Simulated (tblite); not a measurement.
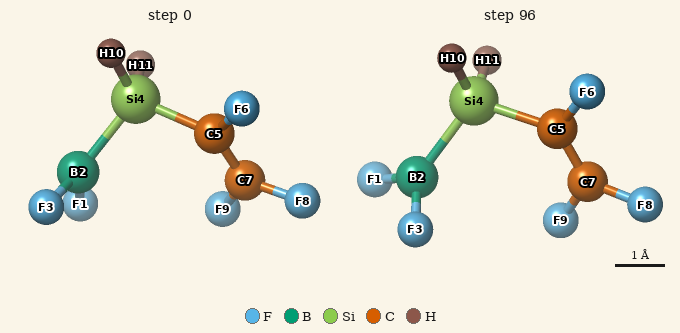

The structure of C₂H₂BF₅Si before (left) and after (right) a relaxation, at one scale.

A ball-and-stick model, seen at a tilt.

Level of theory: tblite, GFN2-xTB geometry optimisation, gas phase. 

**Describe what moved and what it gained.**

The atom that moves furthest after the best rigid fit is F1 (1.07 Å). By element the largest moves are F 1.07 Å, C 0.23 Å, B 0.20 Å, H 0.17 Å, Si 0.10 Å. Some distances before and after: B2–F3 1.445 → 1.315 Å, Si4–C5 1.840 → 1.911 Å, B2–Si4 1.931 → 1.989 Å, C7–F8 1.352 → 1.323 Å. Bond angles that change, for instance: C5–C7–F8 117.7° → 128.7°, C5–Si4–H10 111.2° → 102.7°, B2–Si4–H11 106.7° → 114.8°. Among other motions, groups turn about B2–Si4 by about 45°. The energy falls by 95.2 kJ/mol in 96 geometry steps.

The GFN2-xTB geometry optimisation behind this (11 atoms in its input) needed 0.96 s of wall time on one thread of Arm Neoverse N1, with a peak memory of 0.18 GiB. The host was shared, so the time is rough.
